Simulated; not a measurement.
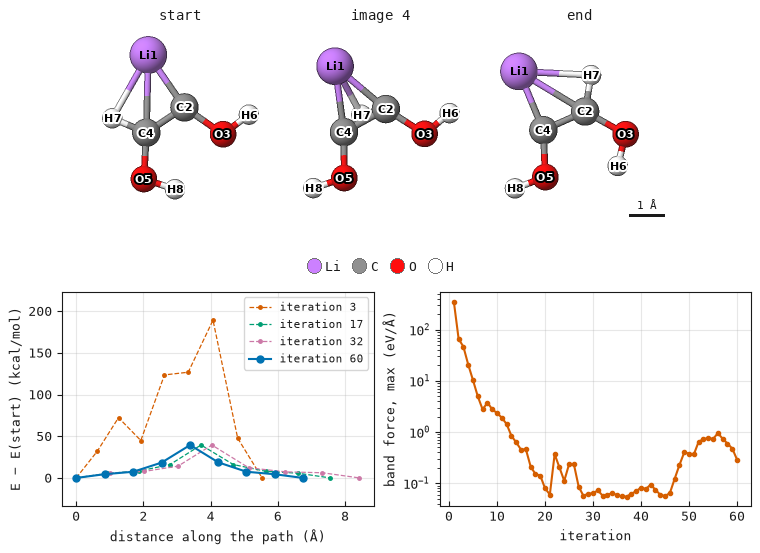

A search for the minimum-energy path of C$_{2}$H$_{3}$LiO$_{2}$ by the nudged elastic band. Images are numbered from 0 (start) to 8 (end). The plot follows the band through its iterations. The picture is a ball-and-stick view, seen face on.

These are results of an electronic-structure code, RKS BHLYP/6-31G*, not measurements. Run with 7 movable images; climbing image; force threshold 0.05 eV/Å; iteration limit 60; starting path through a guess of the saddle point.

**How did the profile develop, and is the result final?**

The result isn't final. The band hadn't converged when the run stopped after 60 iterations. The largest component of the band force went from 350 to 0.29 eV/Å. The barrier read from it is provisional, though the highest image hardly moved in the last two iterations. The first iteration put the highest image at 1446.5 kcal/mol. The barrier is about 39.4 kcal/mol in both directions, with image 4 at the top; the ends have the same energy.

Cost: the BHLYP/6-31G* path search behind this (8 atoms in its input) lasted 22 min of wall time on one thread of Intel Xeon at 2.7 GHz, with a peak memory of 0.16 GiB. The host was shared, so the time is rough. The program was a development build.
